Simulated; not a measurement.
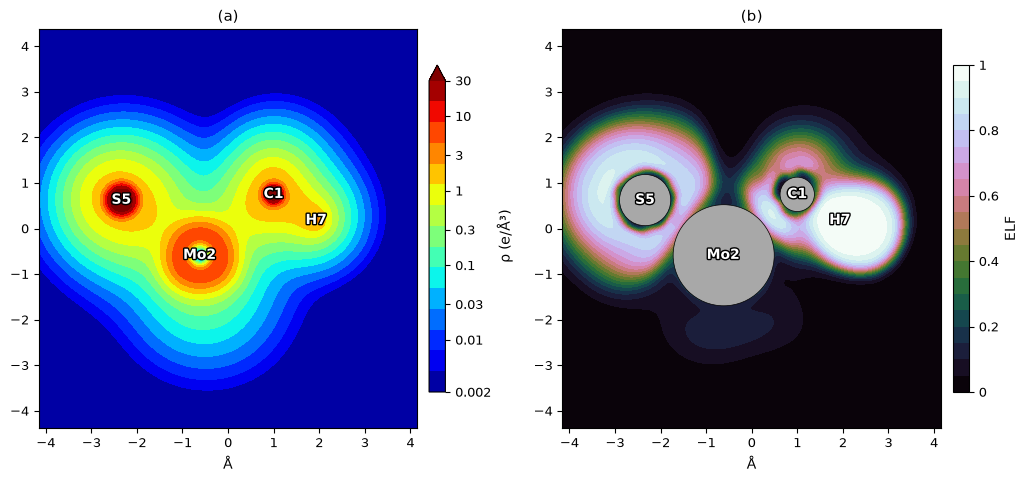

*CH₅MoNS₂. (a) electron density; (b) ELF on the plane of atoms C1, Mo2 and S5. Grey discs cover the atomic cores in the ELF map.*

Geometry: PBE0-D4/def2-SVP; core potentials replace the inner electrons of Mo.

These are results of an electronic-structure code, isolated molecule in a Gaussian basis; Kohn-Sham density functional theory, functional PBE0, not measurements.

```yaml
atoms:
  - { symbol: C, position_ang: [-1.4274, -0.6284, -0.0566] }
  - { symbol: Mo, position_ang: [0.3788, 0.2955, -0.5786] }
  - { symbol: N, position_ang: [1.6249, -0.1459, 0.7873] }
  - { symbol: S, position_ang: [0.9012, -0.5221, -2.4475] }
  - { symbol: S, position_ang: [-0.0510, 2.3556, -0.6489] }
  - { symbol: H, position_ang: [-1.7598, -0.2446, 0.9209] }
  - { symbol: H, position_ang: [-1.2724, -1.7175, 0.0004] }
  - { symbol: H, position_ang: [-2.1944, -0.4086, -0.8144] }
  - { symbol: H, position_ang: [1.8505, 0.4700, 1.5663] }
  - { symbol: H, position_ang: [2.3041, -0.9007, 0.7098] }
```

Q: What does the map show?

A: Atoms in the plane: C, Mo, S and H. C–Mo (2.09 Å): ρ at the midpoint is about 0.93 e/Å³; the ELF peaks at about 0.90 in the valence shell of C, 0.7 Å from its nucleus, and is about 0.55 at the midpoint. Mo–S (2.11 Å): the density is about 1.1 e/Å³ at the midpoint; the ELF peaks at about 0.75 in the valence shell of S, 0.9 Å from its nucleus, and is about 0.50 at the midpoint. C–H (1.10 Å): ρ is about 1.9 e/Å³ halfway; the ELF climbs to about 1 towards the hydrogen, as it does in any bond to H (an ordinary covalent bond to hydrogen).

The run behind this (10 atoms in its input) took 15 s of wall time on 2 threads of Arm Neoverse V2. Command: `dft run input.yaml --threads 2 --pin off --max-ram 5220MiB --events-out events.jsonl --progress --plain --runs-dir runs`. The host was shared, so the time is rough. The program was a development build.
